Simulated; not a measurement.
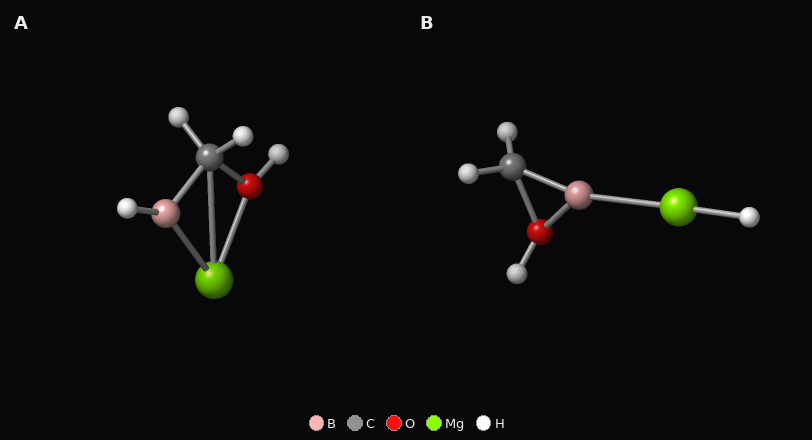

2 stationary structures of one formula. Charge +1, singlet. Geometries: PBE0-D4/def2-TZVP. Electronic energies: RHF-CCSD(T) (frozen core)/def2-TZVPP, without zero-point energy. No frequency run is at hand to confirm each as a minimum. Each is one conformer, not always the lowest.

Question: Rank them by energy, lowest first.

Answer: A is lowest (Cs); B lies 37.1 kcal/mol above it (C1).

Of two timed runs behind this (CCSD(T)/def2-TZVPP; inputs of 8 atoms), the shorter took 17 s of wall time and the longer 18 s, on 2 threads of Intel Xeon 6975P-C. The hosts were shared, and the program was a development build.
